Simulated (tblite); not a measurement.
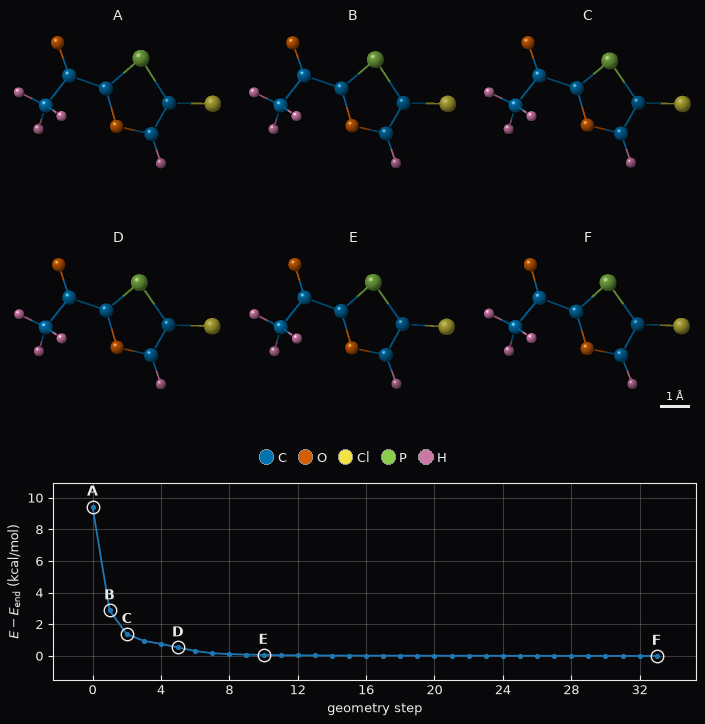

Frames of a relaxation of C₅H₄ClO₂P, marked on the history of the run. A ball-and-stick model, seen at a tilt.

Level of theory: tblite 0.8.0, GFN2-xTB geometry optimisation, gas phase. 

**Describe the path.**

The atom that moves furthest after the best rigid fit is the P atom (0.15 Å). Largest moves by element: P 0.15 Å, O 0.12 Å, H 0.08 Å, C 0.06 Å, Cl 0.05 Å. Among the contacts that change: C–P 1.856 → 1.731 Å, C–P 1.839 → 1.779 Å, C–O 1.362 → 1.326 Å, C–O 1.386 → 1.350 Å. Among the angles between lasting bonds that change: Cl–C–P 120.2° → 125.0°, O–C–C 123.3° → 119.5°, C–C–O 120.8° → 124.4°. The energy falls by 9.44 kcal/mol in 33 geometry steps. From step 0 to 1: the P atom moves most (0.05 Å), energy −6.56 kcal/mol. From step 1 to 2: the P atom moves most (0.05 Å), energy −1.50 kcal/mol. From step 2 to 5: O and C atoms move most (0.03 Å), energy −0.84 kcal/mol. From step 5 to 10: an O atom moves most (0.05 Å), energy −0.47 kcal/mol. From step 10 to 33: an H atom moves most (0.03 Å), energy −0.06 kcal/mol.

Run time: the GFN2-xTB geometry optimisation behind this (13 atoms in its input) took 0.25 s (wall time) on one thread of Arm Neoverse V1, with a peak memory of 0.18 GiB. The host was shared, so the time is rough.
